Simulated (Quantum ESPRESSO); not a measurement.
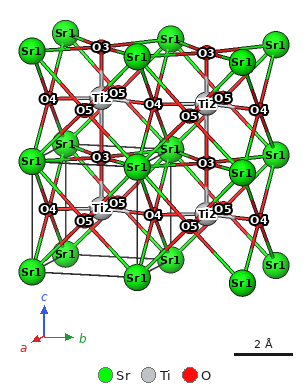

Starting structure of a crystal of SrTiO₃ (a generated structure, set up in P4mm). The picture is a ball-and-stick view of the cell of the calculation, repeated 1 × 2 × 2 with one cell outlined, seen slightly off an axis.

The run lets the atoms move in a fixed cell.

Computed with Kohn-Sham DFT of a periodic cell, LDA, PseudoDojo 0.4.1 SR LDA standard (Quantum ESPRESSO).

Input file:
```
&CONTROL
  calculation = 'relax'
  prefix = 'pwscf'
  outdir = './tmp'
  pseudo_dir = './pseudo'
  tprnfor = .true.
  disk_io = 'low'
  nstep = 40
  forc_conv_thr = 0.0004
  etot_conv_thr = 1d-05
/
&SYSTEM
  ibrav = 0
  nat = 5
  ntyp = 3
  ecutwfc = 84
  nbnd = 28
  occupations = 'smearing'
  smearing = 'gaussian'
  degauss = 0.00146997
/
&ELECTRONS
  conv_thr = 1d-09
  electron_maxstep = 120
  mixing_beta = 0.5
/
&IONS
  ion_dynamics = 'bfgs'
/
ATOMIC_SPECIES
Sr    87.6200 Sr.upf
Ti    47.8670 Ti.upf
O     15.9990 O.upf
CELL_PARAMETERS angstrom
   3.8282825000    0.0000000000    0.0000000000
   0.0000000000    3.8282825000    0.0000000000
   0.0000000000    0.0000000000    3.8843250000
ATOMIC_POSITIONS crystal
Sr     0.0000000000    0.0000000000    0.0000000000
Ti     0.5000000000    0.5000000000    0.5200000000
O      0.5000000000    0.5000000000    0.9820000000
O      0.5000000000    0.0000000000    0.4880000000
O      0.0000000000    0.5000000000    0.4880000000
K_POINTS automatic
6 6 6 0 0 0
```

Launched with:
```bash
OMP_NUM_THREADS=1 pw.x -in pw.in > pw.out
```

Where does the relaxation end?

Answer. The largest move is that of Ti2, 0.049 Å along −c. Largest moves by element: Ti 0.049 Å, O 0.032 Å, Sr 0.023 Å. The cell stays as it was. Near-neighbour distances that change, for instance: Ti2–O3 1.795 → 1.876 Å, Ti2–O3 (another image) 2.090 → 2.008 Å, Sr1–Ti2 3.378 → 3.335 Å, Sr1–Ti2 (another image) 3.287 → 3.328 Å. Bond angles that change, for instance: Ti2–O4–Ti2 172.6° → 175.3°, O4–Ti2–O4 172.6° → 175.3°. The space group stays P4mm (No. 99). After 6 geometry steps the energy has fallen by 6.0 meV per atom. Largest force component: 0.82 eV/Å at the start, 0.009 eV/Å at the end.

Cost: the LDA relaxation behind this (5 atoms in its input) needed 15 min on one thread of AMD EPYC 7571. The host was shared, so the time is rough. The version of Quantum ESPRESSO was 7.5.
